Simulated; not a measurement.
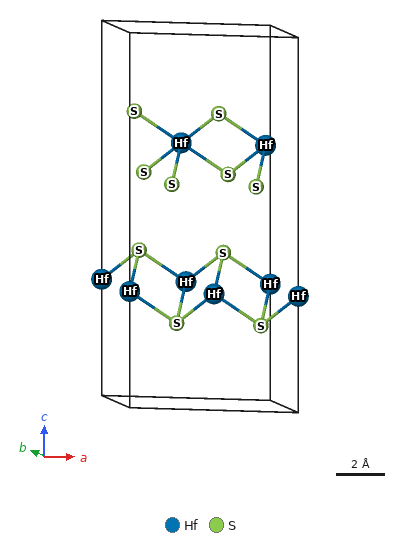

*The input geometry (ball-and-stick view of the 2 × 1 repeat of the cell, with the vacuum cut short, seen slightly off an axis). An atom can appear more than once, as a periodic image.*

Near neighbours in the periodic cell (some may lie outside the picture): Hf has 6 S at 2.54 to 2.55 Å; S has 3 Hf at 2.54 to 2.55 Å.

Run report: HfS₂, geometry relaxation (part 1 of 2)

The run: geometry relaxation of HfS₂ (slab, 6 atoms in the cell). Method and program: DFT PBE+D3(BJ), scalar-relativistic, plane waves, PAW, PAW set soft_1, no spin polarisation.

The input holds or restrains some coordinates. Forces given for the steps count only the free coordinates.

The input:
```yaml
crystal:
  lattice:
    - [3.6184393595, 0.0, 0.0]
    - [-1.8092196798, 3.1336604074, 0.0]
    - [0.0, 0.0, 23.3221820864]
  atoms:
    - { symbol: Hf, position: [0.0, 0.0, 0.2553489224] }
    - { symbol: S, position: [0.3333333333, 0.6666666667, 0.3175719358] }
    - { symbol: S, position: [0.6666666667, 0.3333333333, 0.1929493554] }
    - { symbol: Hf, position: [-0.1666666667, 0.6666666667, 0.5156598596] }
    - { symbol: S, position: [0.1666666667, 1.3333333333, 0.578056751] }
    - { symbol: S, position: [0.5, 1.0, 0.4534375366] }
basis:
  ecutwfc: 420
kpoints:
  mp_grid: { grid: [9, 9, 1] }
hamiltonian:
  xc: pbe
  pseudopotentials: { kind: paw, paw: { folder: soft_1 } }
  dispersion: d3bj
scf:
  occupations: { method: gaussian, width: 0.05 }
output:
  forces: true
  eigenvalues: true
relax:
  adjacent_minimum: "off"
  f_tol: 0.003
  max_steps: 20
  constraints: [{ site: 2 }, { sites: [0, 1, 3, 4, 5], fix: xy }]
efield:
  axis: 3
  dipole_correction: true
  ramp_width: 0.04
```

Run on 1 thread of Arm Neoverse N1, 24 GiB of memory available, shared host.

Launched with:
```bash
dft run input.yaml --threads 1 --pin off --max-ram 3072MiB --backend cpu --events-out ev --progress --plain --runs-dir out
```

Output:
```
Engine: dft, aarch64-unknown-linux-gnu
Pseudopotentials: kind: paw
Pseudopotential: Hf, paw, valence charge 26, recommended cutoff 420 eV (normal), [file]
Pseudopotential: S, paw, valence charge 6, recommended cutoff 420 eV (normal), [file]
Functional definition: PBE
  parameter kappa = 0.804
  parameter beta = 0.06672455060314922
  exchange = pbe_x(kappa = kappa, mu = beta*pi^2/3)
  correlation = pbe_c(beta = beta)
Crystal: 6 atoms, lattice volume = 264.449 Å³
Basis set: ecut = 420 eV, 5093 PW (Γ), exchange–correlation on 50×50×320 points (8 copies of the dense FFT grid, shifted against one another)
Bands: 46, of which v1, the nominal top of the filled ones, is band 38 counted from 1 (37 counted from 0)
Symmetry: 2 space group operations
k-points: 25 of 81 (time reversal used)
Non-local potential: Hf, projectors of the file, l = 0: 3, l = 1: 2, l = 2: 2, l = 3: 3
Non-local potential: S, projectors of the file, l = 0: 2, l = 1: 2, l = 2: 1
PAW form: soft (Blöchl's): semilocal exchange-correlation on the pseudo side does not see the compensation charge
PAW one-centre angular grid: Hf, 590 points (default); XC on 64 Gauss nodes
PAW one-centre angular grid: S, 110 points (default); XC on 64 Gauss nodes
Initial density: superposition of atomic densities (neutral atoms: chi_scale 0, normalization atom)
Initial wavefunctions: pseudopotential atomic-orbital guess
Functional: x = pbe(κ = 0.804, μ = 0.2195149727645171), c = pbe(β = 0.06672455060314922)
SCF iter   1: F=—  HF=-35065.431417 eV  |F-HF|=—  |Δ(HF+E_count)|=         —  Δρ=3.78e-2  dr2=6.07e0  ethr=3.10e-3  p=0.000 e·Å  D=3.30e-6 V/Å  ΔV_dip=-0.00 eV  dr2_dipole=2.30e-8  V_vac-E_F(+/−)=6.76/6.76 eV  ⟨swp⟩=9.2  Hψ=5496  notcnv=0  defer=5
efield: sawtooth ramp at fractional position 0.8655 (placed from the atoms, in the widest stretch of the axis that holds none; the zero of the levels goes with the place), width 0.0400; the density the first Hamiltonian is built on has a dipole p = 0.000 e·Å; the dipole correction subtracts the counter field D = 3.30e-6 V/Å, which shifts the + side's vacuum level by -0.00 eV against the − side's; the planar-averaged density in the ramp window peaks in size at 5.8e-6 e/Å³
preconditioner: auto → Resta (q_TF=auto, 2.216 Å⁻¹)  ε∞=3.3  [insulator: Δε(μ)=2.105 eV  Ē_g=11.547 eV  σ=0.050 eV  W_gap=1.00  n_scr=58 (ndim 8)  ℏωp=17.7 eV  f_vac=0.483  D(μ)=0.00/eV (n_scr^D=0)  ε∞_Penn≈3.3  vacuum switching on, ρ_ref=9.7e-3 e/Å³]
SCF iter   2: F=—  HF=-35063.786997 eV  |F-HF|=—  |Δ(HF+E_count)|=    1.64e0  Δρ=1.52e-2  dr2=6.63e-1  ethr=3.10e-3  p=0.000 e·Å  D=2.31e-5 V/Å  ΔV_dip=-0.00 eV  dr2_dipole=1.23e-8  V_vac-E_F(+/−)=6.45/6.45 eV  ⟨swp⟩=3.6  Hψ=2497  notcnv=0  defer=60
SCF iter   3: F=—  HF=-35063.675492 eV  |F-HF|=—  |Δ(HF+E_count)|=   1.12e-1  Δρ=6.77e-3  dr2=1.05e-1  ethr=8.72e-4  p=0.000 e·Å  D=5.59e-7 V/Å  ΔV_dip=-0.00 eV  dr2_dipole=1.09e-8  V_vac-E_F(+/−)=6.01/6.01 eV  ⟨swp⟩=2.1  Hψ=1939  notcnv=0  defer=60
SCF iter   4: F=—  HF=-35063.665881 eV  |F-HF|=—  |Δ(HF+E_count)|=   9.61e-3  Δρ=3.31e-3  dr2=1.90e-2  ethr=1.38e-4  p=0.000 e·Å  D=1.92e-5 V/Å  ΔV_dip=-0.00 eV  dr2_dipole=5.54e-9  V_vac-E_F(+/−)=5.91/5.91 eV  ⟨swp⟩=3.0  Hψ=2245  notcnv=0  defer=60
SCF iter   5: F=—  HF=-35063.668328 eV  |F-HF|=—  |Δ(HF+E_count)|=   2.45e-3  Δρ=6.84e-4  dr2=1.32e-3  ethr=2.50e-5  p=0.000 e·Å  D=1.07e-6 V/Å  ΔV_dip=-0.00 eV  dr2_dipole=5.50e-9  V_vac-E_F(+/−)=5.82/5.82 eV  ⟨swp⟩=2.0  Hψ=1732  notcnv=0  defer=60
SCF iter   6: F=—  HF=-35063.668462 eV  |F-HF|=—  |Δ(HF+E_count)|=   1.34e-4  Δρ=2.05e-4  dr2=1.63e-4  ethr=1.74e-6  p=0.000 e·Å  D=1.65e-5 V/Å  ΔV_dip=-0.00 eV  dr2_dipole=4.09e-9  V_vac-E_F(+/−)=5.79/5.79 eV  ⟨swp⟩=2.3  Hψ=2060  notcnv=0  defer=60
SCF iter   7: F=—  HF=-35063.668598 eV  |F-HF|=—  |Δ(HF+E_count)|=   1.36e-4  Δρ=1.06e-4  dr2=1.21e-4  ethr=2.14e-7  p=-0.000 e·Å  D=-8.34e-7 V/Å  ΔV_dip=0.00 eV  dr2_dipole=7.09e-9  V_vac-E_F(+/−)=5.77/5.77 eV  ⟨swp⟩=2.3  Hψ=1908  notcnv=0  defer=60
SCF iter   8: F=—  HF=-35063.668608 eV  |F-HF|=—  |Δ(HF+E_count)|=   1.01e-5  Δρ=4.22e-5  dr2=2.14e-5  ethr=1.59e-7  p=0.000 e·Å  D=1.36e-5 V/Å  ΔV_dip=-0.00 eV  dr2_dipole=1.72e-9  V_vac-E_F(+/−)=5.78/5.78 eV  ⟨swp⟩=2.0  Hψ=1360  notcnv=0  defer=60
SCF iter   9: F=—  HF=-35063.668610 eV  |F-HF|=—  |Δ(HF+E_count)|=   2.19e-6  Δρ=9.89e-6  dr2=8.28e-7  ethr=2.82e-8  p=0.000 e·Å  D=7.82e-6 V/Å  ΔV_dip=-0.00 eV  dr2_dipole=6.12e-11  V_vac-E_F(+/−)=5.77/5.77 eV  ⟨swp⟩=2.4  Hψ=1688  notcnv=0  defer=60
SCF iter  10: F=-35063.668610 eV  HF=-35063.668610 eV  |F-HF|=4.37e-8  |Δ(HF+E_count)|=   3.12e-7  Δρ=2.89e-6  dr2=3.47e-8  ethr=2.96e-10  p=0.000 e·Å  D=1.33e-5 V/Å  ΔV_dip=-0.00 eV  dr2_dipole=1.83e-9  V_vac-E_F(+/−)=5.77/5.77 eV  ⟨swp⟩=16.6  Hψ=6540  notcnv=0
SCF 1 converged in 10 iterations: F = -35063.668610 eV  dr2 = 3.47e-8
  greatest PAW one-centre occupation: 0.999 electrons in one spin orbital (limit 2), on the Hf atom at site 0 (counted from 0), in its partial waves of l = 0
relax step   1: F+E_penalty+E_count = -35063.66861018 eV  Δ(F+E_penalty+E_count) = +0.000e0 eV  max|allowed force component| = 1.665e-2 eV/Å  Δτ_max = 0.0000 Å  (10 SCF iters, dr2 threshold 2.25e-7 eV, accepted)
Initial density: handed on by an earlier stage of this run
Initial wavefunctions: those handed on with the density
iter 1 solved again at ethr=1.51e-5 eV; its pass at ethr=3.10e-3 eV (dr2=1.15e-2 eV) is discarded
SCF iter   1: F=—  HF=-35063.669911 eV  |F-HF|=—  |Δ(HF+E_count)|=         —  Δρ=2.24e-3  dr2=1.22e-2  ethr=1.51e-5  p=0.000 e·Å  D=1.23e-5 V/Å  ΔV_dip=-0.00 eV  dr2_dipole=5.59e-4  V_vac-E_F(+/−)=5.77/5.77 eV  ⟨swp⟩=3.0  Hψ=3627  notcnv=0  defer=60
efield: sawtooth ramp at fractional position 0.8655 (handed on by an earlier solve), width 0.0400; the density the first Hamiltonian is built on has a dipole p = 0.000 e·Å; the dipole correction subtracts the counter field D = 1.23e-5 V/Å, which shifts the + side's vacuum level by -0.00 eV against the − side's; the planar-averaged density in the ramp window peaks in size at 3.1e-6 e/Å³
preconditioner: auto → Resta (q_TF=auto, 2.216 Å⁻¹)  ε∞=3.3  [insulator: Δε(μ)=1.154 eV  Ē_g=11.721 eV  σ=0.050 eV  W_gap=1.00  n_scr=58 (ndim 8)  ℏωp=17.7 eV  f_vac=0.498  D(μ)=0.00/eV (n_scr^D=0)  ε∞_Penn≈3.3  vacuum switching on, ρ_ref=1.0e-2 e/Å³]
SCF iter   2: F=—  HF=-35063.668810 eV  |F-HF|=—  |Δ(HF+E_count)|=   1.10e-3  Δρ=1.10e-3  dr2=3.59e-3  ethr=1.51e-5  p=-0.006 e·Å  D=-4.20e-3 V/Å  ΔV_dip=0.10 eV  dr2_dipole=4.62e-4  V_vac-E_F(+/−)=5.84/5.74 eV  ⟨swp⟩=2.0  Hψ=1367  notcnv=0  defer=60
SCF iter   3: F=—  HF=-35063.668645 eV  |F-HF|=—  |Δ(HF+E_count)|=   1.65e-4  Δρ=6.88e-4  dr2=1.55e-3  ethr=4.72e-6  p=0.001 e·Å  D=5.22e-4 V/Å  ΔV_dip=-0.01 eV  dr2_dipole=1.75e-4  V_vac-E_F(+/−)=5.76/5.77 eV  ⟨swp⟩=2.0  Hψ=1981  notcnv=0  defer=60
SCF iter   4: F=—  HF=-35063.668578 eV  |F-HF|=—  |Δ(HF+E_count)|=   6.67e-5  Δρ=1.01e-4  dr2=1.83e-5  ethr=2.04e-6  p=-0.001 e·Å  D=-4.51e-4 V/Å  ΔV_dip=0.01 eV  dr2_dipole=2.81e-6  V_vac-E_F(+/−)=5.77/5.76 eV  ⟨swp⟩=2.0  Hψ=1358  notcnv=0  defer=60
SCF iter   5: F=—  HF=-35063.668654 eV  |F-HF|=—  |Δ(HF+E_count)|=   7.58e-5  Δρ=4.52e-5  dr2=1.91e-5  ethr=2.40e-8  p=0.000 e·Å  D=4.95e-5 V/Å  ΔV_dip=-0.00 eV  dr2_dipole=3.84e-6  V_vac-E_F(+/−)=5.77/5.77 eV  ⟨swp⟩=3.0  Hψ=2197  notcnv=0  defer=60
SCF iter   6: F=—  HF=-35063.668652 eV  |F-HF|=—  |Δ(HF+E_count)|=   1.63e-6  Δρ=1.75e-5  dr2=8.45e-7  ethr=2.40e-8  p=-0.000 e·Å  D=-1.89e-4 V/Å  ΔV_dip=0.00 eV  dr2_dipole=7.00e-8  V_vac-E_F(+/−)=5.77/5.76 eV  ⟨swp⟩=2.0  Hψ=1318  notcnv=0  defer=60
SCF iter   7: F=—  HF=-35063.668695 eV  |F-HF|=—  |Δ(HF+E_count)|=   4.30e-5  Δρ=5.25e-6  dr2=1.80e-7  ethr=1.11e-9  p=-0.000 e·Å  D=-1.36e-4 V/Å  ΔV_dip=0.00 eV  dr2_dipole=2.57e-9  V_vac-E_F(+/−)=5.77/5.77 eV  ⟨swp⟩=2.2  Hψ=1636  notcnv=0  defer=60
SCF iter   8: F=-35063.668695 eV  HF=-35063.668695 eV  |F-HF|=3.15e-9  |Δ(HF+E_count)|=   1.57e-8  Δρ=2.14e-6  dr2=8.42e-9  ethr=2.28e-11  p=-0.000 e·Å  D=-1.42e-4 V/Å  ΔV_dip=0.00 eV  dr2_dipole=1.21e-10  V_vac-E_F(+/−)=5.77/5.76 eV  ⟨swp⟩=14.2  Hψ=7099  notcnv=0
SCF 2 converged in 8 iterations: F = -35063.668695 eV  dr2 = 8.42e-9
  greatest PAW one-centre occupation: 0.999 electrons in one spin orbital (limit 2), on the Hf atom at site 3 (counted from 0), in its partial waves of l = 0
relax step   2: F+E_penalty+E_count = -35063.66869543 eV  Δ(F+E_penalty+E_count) = -8.524e-5 eV  max|allowed force component| = 3.900e-2 eV/Å  Δτ_max = 0.0529 Å  (8 SCF iters, accepted)
SCF iter   1: F=—  HF=-35063.668979 eV  |F-HF|=—  |Δ(HF+E_count)|=         —  Δρ=7.47e-4  dr2=1.40e-3  ethr=1.81e-5  p=-0.000 e·Å  D=-1.41e-4 V/Å  ΔV_dip=0.00 eV  dr2_dipole=5.61e-5  V_vac-E_F(+/−)=5.77/5.76 eV  ⟨swp⟩=2.9  Hψ=2489  notcnv=0  defer=60
efield: sawtooth ramp at fractional position 0.8655 (handed on by an earlier solve), width 0.0400; the density the first Hamiltonian is built on has a dipole p = -0.000 e·Å; the dipole correction subtracts the counter field D = -1.41e-4 V/Å, which shifts the + side's vacuum level by +0.00 eV against the − side's; the planar-averaged density in the ramp window peaks in size at 4.3e-6 e/Å³
preconditioner: auto → Resta (q_TF=auto, 2.216 Å⁻¹)  ε∞=3.3  [insulator: Δε(μ)=1.149 eV  Ē_g=11.716 eV  σ=0.050 eV  W_gap=1.00  n_scr=58 (ndim 8)  ℏωp=17.7 eV  f_vac=0.498  D(μ)=0.00/eV (n_scr^D=0)  ε∞_Penn≈3.3  vacuum switching on, ρ_ref=1.0e-2 e/Å³]
SCF iter   2: F=—  HF=-35063.668839 eV  |F-HF|=—  |Δ(HF+E_count)|=   1.40e-4  Δρ=3.65e-4  dr2=4.00e-4  ethr=1.84e-6  p=0.002 e·Å  D=1.20e-3 V/Å  ΔV_dip=-0.03 eV  dr2_dipole=4.22e-5  V_vac-E_F(+/−)=5.75/5.77 eV  ⟨swp⟩=2.0  Hψ=1596  notcnv=0  defer=60
SCF iter   3: F=—  HF=-35063.668818 eV  |F-HF|=—  |Δ(HF+E_count)|=   2.13e-5  Δρ=2.29e-4  dr2=1.70e-4  ethr=5.27e-7  p=-0.000 e·Å  D=-2.25e-4 V/Å  ΔV_dip=0.01 eV  dr2_dipole=1.62e-5  V_vac-E_F(+/−)=5.77/5.77 eV  ⟨swp⟩=2.0  Hψ=1870  notcnv=0  defer=60
SCF iter   4: F=—  HF=-35063.668811 eV  |F-HF|=—  |Δ(HF+E_count)|=   6.96e-6  Δρ=3.43e-5  dr2=2.77e-6  ethr=2.24e-7  p=0.000 e·Å  D=9.18e-5 V/Å  ΔV_dip=-0.00 eV  dr2_dipole=5.71e-7  V_vac-E_F(+/−)=5.77/5.77 eV  ⟨swp⟩=2.0  Hψ=1379  notcnv=0  defer=60
SCF iter   5: F=—  HF=-35063.668900 eV  |F-HF|=—  |Δ(HF+E_count)|=   8.93e-5  Δρ=1.58e-5  dr2=1.61e-6  ethr=3.65e-9  p=-0.000 e·Å  D=-8.80e-5 V/Å  ΔV_dip=0.00 eV  dr2_dipole=3.85e-7  V_vac-E_F(+/−)=5.77/5.77 eV  ⟨swp⟩=2.9  Hψ=2040  notcnv=0  defer=60
SCF iter   6: F=—  HF=-35063.668900 eV  |F-HF|=—  |Δ(HF+E_count)|=   1.25e-7  Δρ=6.71e-6  dr2=1.21e-7  ethr=2.12e-9  p=-0.000 e·Å  D=-1.79e-5 V/Å  ΔV_dip=0.00 eV  dr2_dipole=2.27e-9  V_vac-E_F(+/−)=5.77/5.77 eV  ⟨swp⟩=2.0  Hψ=1348  notcnv=0  defer=60
SCF iter   7: F=-35063.668900 eV  HF=-35063.668900 eV  |F-HF|=2.84e-10  |Δ(HF+E_count)|=   1.95e-8  Δρ=2.20e-6  dr2=1.33e-8  ethr=1.25e-10  p=-0.000 e·Å  D=-3.09e-5 V/Å  ΔV_dip=0.00 eV  dr2_dipole=8.79e-10  V_vac-E_F(+/−)=5.77/5.77 eV  ⟨swp⟩=12.8  Hψ=5682  notcnv=0
SCF 3 converged in 7 iterations: F = -35063.668900 eV  dr2 = 1.33e-8
relax step   3: F+E_penalty+E_count = -35063.66890021 eV  Δ(F+E_penalty+E_count) = -2.048e-4 eV  max|allowed force component| = 3.749e-3 eV/Å  Δτ_max = 0.0182 Å  (7 SCF iters, dr2 threshold 9.51e-8 eV, accepted)
```

Cost: the PBE+D3(BJ) relaxation behind this (6 atoms in its input) took 3.2 min of wall time on one thread of Arm Neoverse N1. The machine was shared, so the time is rough. The program was a development build.
